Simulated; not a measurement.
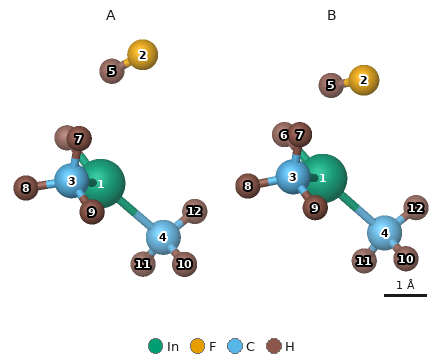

Two geometries of C2H8FIn, drawn at one scale. One is the start of a relaxation, the other its converged end. The picture is a ball-and-stick view, seen from a free direction.

Computed with RKS PBE0-D4/def2-SVP. Settings: no spin polarisation; force threshold 0.03 eV/Å; at most 50 steps.

Question: Which geometry has the lower energy?

Answer: Structure B is the relaxed one. The run was meant to prepare an end point of a later path (reaction) calculation, from a guessed geometry; whether the relaxed structure still is that end point isn't judged here. After 7 accepted moves (8 points after the start) the energy has fallen by 3.99 kcal/mol. Largest force component: 0.77 eV/Å at the start, 0.01 eV/Å at the end. The line search rejected the trial step at point 7 of the run, counted from 0. The atom that moves furthest after the best rigid fit is F2 (0.65 Å). Largest moves by element: F 0.65 Å, H 0.35 Å, In 0.13 Å, C 0.11 Å. Some distances before and after: In1–F2 3.282 → 2.560 Å, In1–H5 2.861 → 2.382 Å, In1–H6 1.742 → 1.801 Å, F2–H5 0.914 → 0.948 Å.

Run time: the PBE0-D4/def2-SVP relaxation behind this (12 atoms in its input) took 30 s (wall time) on 2 threads of AMD EPYC 7R43 (Zen 3), with a peak memory of 0.25 GiB. Command: `dft run input.yaml --threads 2 --pin off --max-ram 3072MiB --backend cpu --events-out ev --progress --plain --runs-dir out`. The host was shared, and the program was a development build.
